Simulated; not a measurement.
## Al30Bi2P32: single-point calculation (part 1 of 2)

- system: Al30Bi2P32 (defect cell, 64 atoms in the cell)
- method: DFT, HSE06, PAW, plane waves (unnamed code)

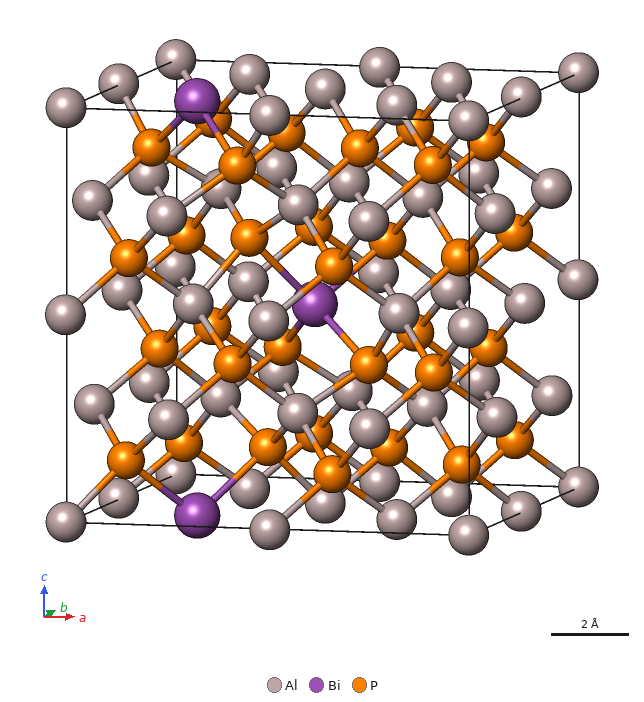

Figure 1. The input geometry (ball-and-stick view of the cell of the calculation, seen slightly off an axis).

**Key numbers**

| quantity | value |
| --- | --- |
| outcome | converged |
| electrons treated | 280 |
| free energy | −65172.4946 eV |
| Fermi energy | 6.905 eV |
| largest force (length of the vector) | 0.081 eV/Å |
| hardware | 8 threads of Intel Xeon, 14 GiB of memory available, shared host |
| wall time | 99 s (CPU time 12 min) |
| peak memory | 5 GiB |

**Notes**

Spin–orbit coupling is left out, which matters for Bi. The k-point mesh is coarse for a cell of this size, so the results may not be converged.

**The input**
```yaml
crystal:
  lattice:
    - [10.940000, 0.000000, 0.000000]
    - [0.000000, 10.940000, 0.000000]
    - [0.000000, 0.000000, 10.940000]
  atoms:
    - { symbol: Al, position: [0.998484, 0.998719, 0.000779] }
    - { symbol: Al, position: [0.997367, 0.997565, 0.501031] }
    - { symbol: Al, position: [0.990552, 0.506877, 0.999066] }
    - { symbol: Al, position: [0.000431, 0.501500, 0.501816] }
    - { symbol: Al, position: [0.506674, 0.990672, 0.999094] }
    - { symbol: Al, position: [0.501326, 0.000646, 0.501853] }
    - { symbol: Al, position: [0.504412, 0.504573, 0.003266] }
    - { symbol: Al, position: [0.246779, 0.246978, 0.506233] }
    - { symbol: Al, position: [0.249078, 0.751766, 0.001605] }
    - { symbol: Al, position: [0.244197, 0.758656, 0.500090] }
    - { symbol: Al, position: [0.751585, 0.249331, 0.001606] }
    - { symbol: Al, position: [0.758432, 0.244388, 0.500066] }
    - { symbol: Al, position: [0.750724, 0.750870, 0.998373] }
    - { symbol: Al, position: [0.749066, 0.749294, 0.498465] }
    - { symbol: Al, position: [0.252835, 0.999613, 0.255642] }
    - { symbol: Al, position: [0.249750, 0.995779, 0.747681] }
    - { symbol: Al, position: [0.243822, 0.507418, 0.251209] }
    - { symbol: Al, position: [0.244352, 0.508234, 0.753864] }
    - { symbol: Al, position: [0.752034, 0.000004, 0.249961] }
    - { symbol: Al, position: [0.750432, 0.999226, 0.750134] }
    - { symbol: Al, position: [0.758045, 0.502493, 0.245433] }
    - { symbol: Al, position: [0.748620, 0.497365, 0.750065] }
    - { symbol: Al, position: [0.999383, 0.253032, 0.255642] }
    - { symbol: Al, position: [0.995568, 0.249963, 0.747669] }
    - { symbol: Al, position: [0.999818, 0.752208, 0.249993] }
    - { symbol: Al, position: [0.999054, 0.750630, 0.750140] }
    - { symbol: Al, position: [0.507215, 0.243947, 0.251158] }
    - { symbol: Al, position: [0.507945, 0.244551, 0.753812] }
    - { symbol: Al, position: [0.502328, 0.758282, 0.245411] }
    - { symbol: Al, position: [0.497147, 0.748873, 0.750093] }
    - { symbol: Bi, position: [0.483842, 0.484175, 0.485694] }
    - { symbol: Bi, position: [0.254500, 0.254564, 0.994867] }
    - { symbol: P, position: [0.115284, 0.115512, 0.139900] }
    - { symbol: P, position: [0.121140, 0.121351, 0.627310] }
    - { symbol: P, position: [0.120188, 0.626732, 0.122153] }
    - { symbol: P, position: [0.125529, 0.629727, 0.623145] }
    - { symbol: P, position: [0.626587, 0.120364, 0.122084] }
    - { symbol: P, position: [0.629551, 0.125758, 0.623180] }
    - { symbol: P, position: [0.628901, 0.629075, 0.127150] }
    - { symbol: P, position: [0.625441, 0.625664, 0.626742] }
    - { symbol: P, position: [0.392299, 0.392489, 0.148232] }
    - { symbol: P, position: [0.356357, 0.356604, 0.656565] }
    - { symbol: P, position: [0.374321, 0.878897, 0.123626] }
    - { symbol: P, position: [0.375320, 0.873981, 0.623448] }
    - { symbol: P, position: [0.878730, 0.374567, 0.123612] }
    - { symbol: P, position: [0.873751, 0.375523, 0.623442] }
    - { symbol: P, position: [0.874158, 0.874318, 0.124379] }
    - { symbol: P, position: [0.872955, 0.873145, 0.625250] }
    - { symbol: P, position: [0.376773, 0.127948, 0.379315] }
    - { symbol: P, position: [0.395671, 0.102247, 0.861619] }
    - { symbol: P, position: [0.358183, 0.652810, 0.358832] }
    - { symbol: P, position: [0.375013, 0.625774, 0.878982] }
    - { symbol: P, position: [0.878363, 0.121948, 0.375191] }
    - { symbol: P, position: [0.875036, 0.124582, 0.875643] }
    - { symbol: P, position: [0.877056, 0.626333, 0.375613] }
    - { symbol: P, position: [0.870036, 0.627975, 0.871498] }
    - { symbol: P, position: [0.127742, 0.376962, 0.379288] }
    - { symbol: P, position: [0.102212, 0.395757, 0.861727] }
    - { symbol: P, position: [0.121769, 0.878570, 0.375186] }
    - { symbol: P, position: [0.124360, 0.875243, 0.875667] }
    - { symbol: P, position: [0.652436, 0.358447, 0.358931] }
    - { symbol: P, position: [0.625556, 0.375156, 0.878921] }
    - { symbol: P, position: [0.626136, 0.877306, 0.375607] }
    - { symbol: P, position: [0.627816, 0.870198, 0.871524] }
  symmetry: { detect: false }
kpoints:
  mp_grid: { grid: [1, 1, 1], shift: [0.25, 0.25, 0.25] }
hamiltonian:
  xc: hse06
scf:
  occupations: { method: fermi_dirac, width: 0.01 }
output:
  forces: true
  eigenvalues: true
  populations: true
  eigenstates: { kpoints: [[0.25, 0.25, 0.25]], e_range: [-6.0, 6.0], localisation: true }
```

Launched with:
```bash
dft run in.yaml --threads 8 --pin off --max-ram 13300MiB --runs-dir r --events-out ev --progress --plain
```

**The program's output**
```
Pseudopotentials: kind: paw
Functional definition: HSE06
  parameter a = 0.25
  parameter omega = 0.11/bohr
  exchange = pbe_x - a*pbe_x_sr(omega) + a*exact_x_sr(omega)
  correlation = pbe_c
Crystal: 64 atoms, lattice volume = 1309.339 Å³
Basis set: ecut = 420 eV, 25677 PW (Γ), exchange–correlation on 150×150×150 points (8 copies of the dense FFT grid, shifted against one another)
Bands: 204, of which v1, the nominal top of the filled ones, is band 140 counted from 1 (139 counted from 0)
Symmetry: 1 space group operations
k-points: 1
Non-local potential: Al, projectors of the file, l = 0: 2, l = 1: 2, l = 2: 1
Non-local potential: Bi, projectors of the file, l = 0: 2, l = 1: 2, l = 2: 2, l = 3: 2
Non-local potential: P, projectors of the file, l = 0: 2, l = 1: 2, l = 2: 2
PAW form: soft (Blöchl's): semilocal exchange-correlation on the pseudo side does not see the compensation charge
PAW frozen core: Al, regenerated for the run's functional, and the local potential with it (the file was generated under x = pbe(κ = 0.804, μ = 0.2195149727645171), c = pbe(β = 0.06672455060314922))
PAW frozen core: Bi, regenerated for the run's functional, and the local potential with it (the file was generated under x = pbe(κ = 0.804, μ = 0.2195149727645171), c = pbe(β = 0.06672455060314922))
PAW frozen core: P, regenerated for the run's functional, and the local potential with it (the file was generated under x = pbe(κ = 0.804, μ = 0.2195149727645171), c = pbe(β = 0.06672455060314922))
PAW one-centre angular grid: Al, 110 points (default); XC on 64 Gauss nodes
PAW one-centre angular grid: Bi, 590 points (default); XC on 64 Gauss nodes
PAW one-centre angular grid: P, 110 points (default); XC on 64 Gauss nodes
Initial density: superposition of atomic densities (neutral atoms: chi_scale 0, normalization atom), corrected by the library's trained network
Initial wavefunctions: pseudopotential atomic-orbital guess
Functional: x = pbe(κ = 0.804, μ = 0.2195149727645171), c = pbe(β = 0.06672455060314922), warm-up for x = pbe(κ = 0.804, μ = 0.2195149727645171) + 0.25 (exact − pbe) at short range (hse, ω = 0.20786987370883472 Å⁻¹), c = pbe(β = 0.06672455060314922); HSE06 as pw.x's `hse` composes it (authors' and Libxc's form: `xc: wpbeh`)
SCF iter   1: F=—  HF=-65133.869148 eV  |F-HF|=—  |Δ(HF+E_count)|=         —  Δρ=2.86e-3  dr2=2.99e-1  ethr=1.77e-3  ⟨swp⟩=13.0  Hψ=1280  notcnv=0
preconditioner: auto → none  [insulator: Δε(μ)=1.055 eV  Ē_g=8.453 eV  σ=0.010 eV  W_gap=1.00  n_scr=202 (ndim 8)  ℏωp=16.5 eV  f_vac=0.000  D(μ)=0.00/eV (n_scr^D=0)]
iter 2 solved again at ethr=8.78e-6 eV; its pass at ethr=1.07e-4 eV (dr2=2.46e-2 eV) is discarded
SCF iter   2: F=—  HF=-65133.806675 eV  |F-HF|=—  |Δ(HF+E_count)|=   6.25e-2  Δρ=1.11e-3  dr2=2.46e-2  ethr=8.78e-6  ⟨swp⟩=4.0  Hψ=1076  notcnv=0
SCF iter   3: F=—  HF=-65133.804776 eV  |F-HF|=—  |Δ(HF+E_count)|=   1.90e-3  Δρ=4.97e-4  dr2=8.27e-3  ethr=8.78e-6  ⟨swp⟩=9.0  Hψ=636  notcnv=0  defer=1
SCF iter   4: F=—  HF=-65133.803969 eV  |F-HF|=—  |Δ(HF+E_count)|=   8.07e-4  Δρ=2.10e-4  dr2=5.89e-4  ethr=2.95e-6  ⟨swp⟩=7.0  Hψ=564  notcnv=0
SCF iter   5: F=-65133.804082 eV  HF=-65133.804105 eV  |F-HF|=2.35e-5  |Δ(HF+E_count)|=   1.36e-4  Δρ=4.98e-5  dr2=5.71e-5  ethr=2.11e-7  ⟨swp⟩=3.0  Hψ=397  notcnv=0
SCF 1 stopped early in 5 iterations: F = -65133.804082 eV  dr2 = 5.71e-5
  greatest PAW one-centre occupation: 0.988 electrons in one spin orbital (limit 2), on the Bi atom at site 30 (counted from 0), in its partial waves of l = 2
Initial density: handed on by an earlier stage of this run
Initial wavefunctions: those handed on with the density
Functional: x = pbe(κ = 0.804, μ = 0.2195149727645171) + 0.25 (exact − pbe) at short range (hse, ω = 0.20786987370883472 Å⁻¹), c = pbe(β = 0.06672455060314922); HSE06 as pw.x's `hse` composes it (authors' and Libxc's form: `xc: wpbeh`)
Exchange kernel: α = 0.2500, screened, ω = 0.2079 Å⁻¹, Wigner–Seitz truncation, v(0) = 945.9289 eV·Å³, q-mesh 1×1×1, nearest image of the exchange supercell L = 10.94 Å, pair-density grid 50×50×50, without the augmentation charges, whose exchange is taken in its separable form (sized by the pseudopotential files, 75×75×75 at the most)
Frozen-core exchange: fock
SCF iter   1: F=—  HF=-65172.449136 eV  |F-HF|=—  |Δ(HF+E_count)|=         —  Δρ=2.55e-3  dr2=7.23e-2  ethr=2.04e-7  ⟨swp⟩=12.0  Hψ=1443  notcnv=0
preconditioner: auto → none  [insulator: Δε(μ)=1.351 eV  Ē_g=9.764 eV  σ=0.010 eV  W_gap=1.00  n_scr=202 (ndim 8)  ℏωp=16.5 eV  f_vac=0.000  D(μ)=0.00/eV (n_scr^D=0)]
SCF iter   2: F=—  HF=-65172.419128 eV  |F-HF|=—  |Δ(HF+E_count)|=   3.00e-2  Δρ=1.15e-3  dr2=1.93e-2  ethr=2.04e-7  ⟨swp⟩=5.0  Hψ=764  notcnv=0
SCF iter   3: F=—  HF=-65172.416011 eV  |F-HF|=—  |Δ(HF+E_count)|=   3.12e-3  Δρ=4.19e-4  dr2=2.11e-2  ethr=2.04e-7  ⟨swp⟩=5.0  Hψ=795  notcnv=0
SCF iter   4: F=—  HF=-65172.493553 eV  |F-HF|=—  |Δ(HF+E_count)|=   7.75e-2  Δρ=4.68e-4  dr2=2.89e-3  ethr=2.04e-7  ⟨swp⟩=6.0  Hψ=920  notcnv=0
SCF iter   5: F=—  HF=-65172.492834 eV  |F-HF|=—  |Δ(HF+E_count)|=   7.19e-4  Δρ=1.17e-4  dr2=5.95e-4  ethr=2.04e-7  ⟨swp⟩=4.0  Hψ=499  notcnv=0
SCF iter   6: F=—  HF=-65172.495140 eV  |F-HF|=—  |Δ(HF+E_count)|=   2.31e-3  Δρ=1.41e-4  dr2=1.14e-3  ethr=1.17e-7  ⟨swp⟩=5.0  Hψ=669  notcnv=0
SCF iter   7: F=—  HF=-65172.494973 eV  |F-HF|=—  |Δ(HF+E_count)|=   1.67e-4  Δρ=5.20e-5  dr2=3.92e-4  ethr=1.17e-7  ⟨swp⟩=4.0  Hψ=467  notcnv=0
SCF iter   8: F=-65172.494890 eV  HF=-65172.494903 eV  |F-HF|=1.25e-5  |Δ(HF+E_count)|=   7.05e-5  Δρ=1.31e-5  dr2=2.61e-5  ethr=1.17e-7  ⟨swp⟩=3.0  Hψ=365  notcnv=0
SCF 2 stopped early in 8 iterations: F = -65172.494890 eV  dr2 = 2.61e-5
  Residual-converged pass: ⟨swp⟩=5.0  Hψ=643  notcnv=0  max |occ|·‖R‖ = 4.5e-6 eV (tolerance 6.7e-6 eV)  dr2=2.22e-5  dr2_onsite=1.98e-7  max |Δocc| = 0.0e0
hybrid outer 1: dexx = +9.206e-2 eV, tail = 6.60e-5 eV
SCF iter   1: F=—  HF=-65172.494574 eV  |F-HF|=—  |Δ(HF+E_count)|=         —  Δρ=1.26e-5  dr2=5.98e-6  ethr=1.18e-7  ⟨swp⟩=8.0  Hψ=601  notcnv=0
preconditioner: auto → none  [insulator: Δε(μ)=1.356 eV  Ē_g=9.773 eV  σ=0.010 eV  W_gap=1.00  n_scr=202 (ndim 8)  ℏωp=16.5 eV  f_vac=0.000  D(μ)=0.00/eV (n_scr^D=0)]
SCF iter   2: F=—  HF=-65172.494574 eV  |F-HF|=—  |Δ(HF+E_count)|=   1.84e-7  Δρ=5.29e-6  dr2=9.38e-7  ethr=1.92e-9  ⟨swp⟩=4.0  Hψ=458  notcnv=0
SCF iter   3: F=—  HF=-65172.494576 eV  |F-HF|=—  |Δ(HF+E_count)|=   2.02e-6  Δρ=5.41e-6  dr2=9.44e-7  ethr=2.37e-10  ⟨swp⟩=6.0  Hψ=604  notcnv=0
SCF iter   4: F=—  HF=-65172.494576 eV  |F-HF|=—  |Δ(HF+E_count)|=   1.64e-7  Δρ=1.17e-6  dr2=2.84e-8  ethr=2.37e-10  ⟨swp⟩=3.0  Hψ=376  notcnv=0
SCF iter   5: F=—  HF=-65172.494576 eV  |F-HF|=—  |Δ(HF+E_count)|=   7.35e-8  Δρ=9.70e-7  dr2=4.65e-8  ethr=6.93e-12  ⟨swp⟩=7.0  Hψ=711  notcnv=0
SCF iter   6: F=-65172.494576 eV  HF=-65172.494576 eV  |F-HF|=5.66e-9  |Δ(HF+E_count)|=   7.17e-9  Δρ=2.65e-7  dr2=6.32e-9  ethr=6.93e-12  ⟨swp⟩=4.0  Hψ=417  notcnv=0
SCF 3 converged in 6 iterations: F = -65172.494576 eV  dr2 = 6.32e-9
  Residual-converged pass: ⟨swp⟩=3.0  Hψ=381  notcnv=0  max |occ|·‖R‖ = 2.0e-6 eV (tolerance 2.3e-6 eV)  dr2=6.65e-9  dr2_onsite=4.30e-11  max |Δocc| = 0.0e0
```

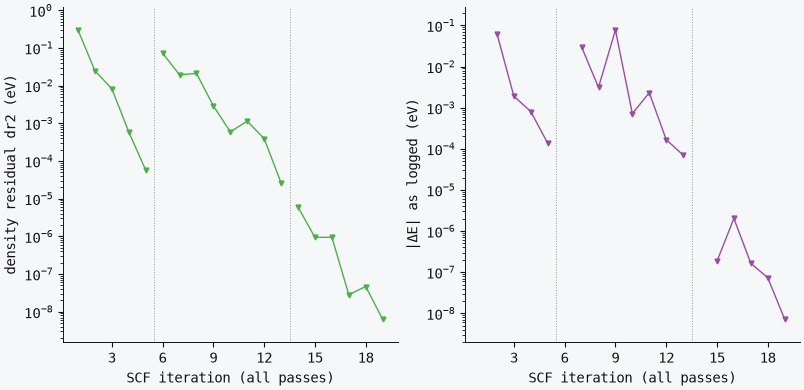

Figure 2. Convergence of the self-consistent field: density residual dr2 and size of the energy change against the SCF iteration. The run starts with a semilocal functional; after that each stretch between dotted lines is one SCF of the hybrid functional between two exact rebuilds of the exchange operator by the outer loop. Early passes are stopped at a loose threshold. The passes take 5, 8 and 6 iterations.
